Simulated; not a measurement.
# The band structure of antimonene bilayer

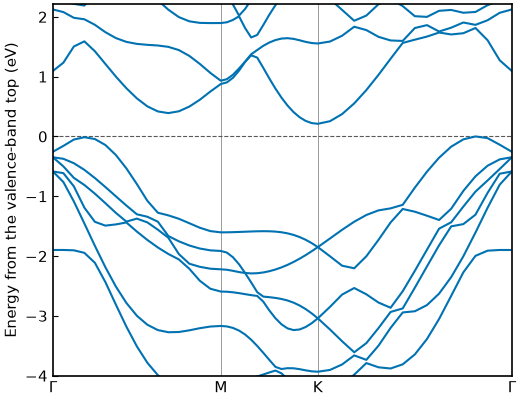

Antimonene bilayer, with a = 4.081 Å in the plane. The plot shows bands computed with PBE (a plane-wave cutoff of 420 eV and 12 × 12 × 1 k-points). Zero is the top of the valence band.

Along this path the valence-band top lies between Γ and K (about 19 % of the way from Γ) and the conduction-band bottom at K. The gap between them is 0.21 eV and indirect; the smallest vertical gap is 1.31 eV, between Γ and M (about 38 % of the way from Γ). Another maximum, between Γ and M (about 19 % of the way from Γ), lies only 13 meV lower. Spin–orbit coupling is left out.

| point | highest filled (eV) | lowest empty (eV) | difference (eV) |
| --- | --- | --- | --- |
| Γ | −0.26 | 1.09 | 1.35 |
| M | −1.60 | 0.88 | 2.48 |
| K | −1.85 | 0.21 | 2.06 |

The run (SCF, bands and DOS, PBE-D3(BJ), Sb, 4 atoms, k-mesh 12×12×1, cutoff 420 eV) took 26 s on 4 threads of Intel Xeon Platinum 8259CL at 2.50GHz (Skylake/Cascade Lake), shared host.
